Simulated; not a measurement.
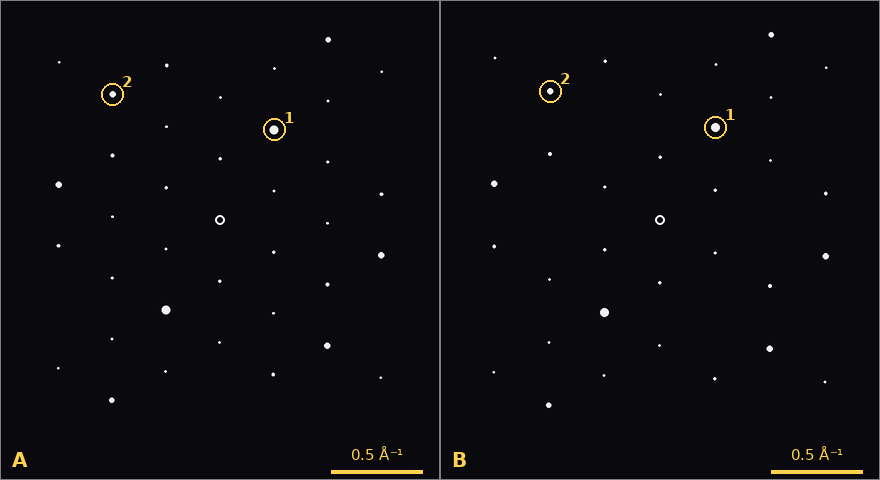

Kinematic electron diffraction patterns (200 kV, B = 0.5 Å², same scale) along [010] of the run's own cell, for the start and the end of one relaxation of Mn3S2 with DFT PBE, scalar-relativistic, plane waves, PAW. k mesh 12×12×12. The start is a generated model structure, and the relaxation ends in the nearest stationary point of its symmetry, not necessarily the ground state. Spot 1 is -1 0 1 and spot 2 is 2 0 3 in both.

Start structure:

```
CELL_PARAMETERS angstrom
1.72426 0.99550 7.99282
-1.72426 0.99550 7.99282
0.00000 -1.99100 7.99282
ATOMIC_POSITIONS crystal
Mn 0.00000 0.00000 0.00000
Mn 0.20950 0.20950 0.20950
Mn 0.79050 0.79050 0.79050
S 0.40000 0.40000 0.40000
S 0.60000 0.60000 0.60000
```

**Which pattern belongs to the start structure, and which to the relaxed one?**

A is the start: its cell gives d(1) = 1.724 Å, d(2) = 1.099 Å and an angle of 71.4°. B is the relaxed structure, with d(1) = 1.678 Å (-2.7 %), d(2) = 1.070 Å (-2.6 %) and 71.4°.

**Summarise the relaxation behind the change.**

The volume changed by -7.0 % to 15.31 Å³ an atom; with the mean shift removed, the atoms moved by up to 0.05 Å relative to the cell; the space group stayed R-3m (No. 166); the free energy fell by 19 meV an atom. Relaxed cell: a = 8.081 Å, b = 8.081 Å, c = 8.081 Å, α = 23.97°, β = 23.97°, γ = 23.97°.

Cost: the PBE cell relaxation behind this (5 atoms in its input) took 8.6 min of wall time on one thread of Arm Neoverse V2, with a peak memory of 1.1 GiB. Command: `dft run input.yaml --threads 1 --pin off --max-ram 2560MiB --backend cpu --events-out ev --progress --plain --runs-dir out`. The host was shared, so the time is rough. The program was a development build.
